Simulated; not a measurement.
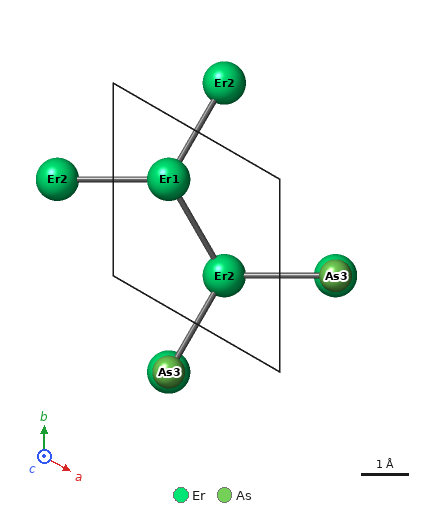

A crystal of ErAs (a generated structure, set up in P6_3mc) (coarse preliminary run), before the relaxation. A ball-and-stick model of the cell of the calculation, seen along the c axis.

Computed with DFT PBE, scalar-relativistic, plane waves, PAW; 4f electrons in the core of a trivalent norm-conserving potential.

Input
```yaml
crystal:
  lattice:
    - [4.11468607, 0.0, 0.0]
    - [-2.05734304, 3.56342267, 0.0]
    - [0.0, 0.0, 6.75608293]
  atoms:
    - { symbol: Er, position: [0.33333333, 0.66666667, 0.38499999] }
    - { symbol: Er, position: [0.66666667, 0.33333333, 0.88499999] }
    - { symbol: As, position: [0.33333333, 0.66666667, 0.0] }
    - { symbol: As, position: [0.66666667, 0.33333333, 0.5] }
basis:
  ecutwfc: 770
kpoints:
  mp_grid: { grid: [6, 6, 4] }
hamiltonian:
  xc: pbe
  pseudopotentials:
    kind: paw
    paw: { Er: "pseudopotentials/pbe/nc/lanthanide_3plus/Er.nc.paw" }
scf:
  occupations: { method: gaussian, width: 0.1 }
  lower_state_search: "off"
output:
  forces: true
  stress: true
  eigenvalues: true
relax:
  adjacent_minimum: "off"
  f_tol: 0.04
  max_steps: 70
  cell: { stress_tol: 0.4 }
```

Launched with:
```bash
dft run input.yaml --threads 1 --pin off --max-ram 2560MiB --backend cpu --events-out ev --progress --plain --runs-dir out
```

Predict the outcome.

The largest moves relative to the cell, 0.33 Å, are those of Er1, Er2, As3 and As4. Er2 goes along +c. By element the largest moves are Er 0.33 Å, As 0.33 Å. The volume changes by +18.7 %, with a = b 4.115 → 4.879 Å (+18.6 %), c 6.756 → 5.702 Å (−15.6 %). Among the contacts that change: Er1–As3 4.155 → 2.851 Å, Er1–As4 2.499 → 2.817 Å, Er1–As3 (another image) 2.601 → 2.851 Å. New bonds form, among them: Er1–As3 (4.15 → 2.85 Å), Er2–As4 (4.15 → 2.85 Å). Among the angles between lasting bonds that change: Er1–As3–Er2 108.1° → 90.0°, As3–Er1–As4 108.1° → 90.0°, Er2–As3–Er2 110.8° → 120.0°. The space group (tolerance 0.01 Å) goes from P6_3mc (No. 186) to P6_3/mmc (No. 194). The energy falls by 742 meV per atom in 8 accepted moves (11 points after the start). Largest force component: 0.64 eV/Å at the start, 0.00052 eV/Å at the end. The pressure goes from 23.91 to 0.08 GPa. The line search rejected the trial step at point 7 of the run. The SCF was repeated twice at an unchanged geometry on a basis and grid sized afresh for the cell, which shifted the energy by 10.5 meV per atom at most. The run took 4.8 min on 1 thread of Intel(R) Xeon(R) Processor @ 2.50GHz (Skylake/Cascade Lake) (shared host), peak memory 0.51 GiB.

Final geometry:

```
CELL_PARAMETERS angstrom
4.87932 0.00000 0.00000
-2.43966 4.22562 0.00000
0.00000 0.00000 5.70238
ATOMIC_POSITIONS crystal
Er 0.33333 0.66667 0.44249
Er 0.66667 0.33333 0.94249
As 0.33333 0.66667 0.94251
As 0.66667 0.33333 0.44251
```

After the run, drawn alike:

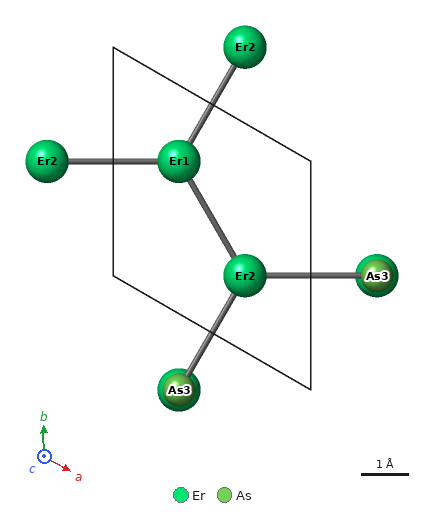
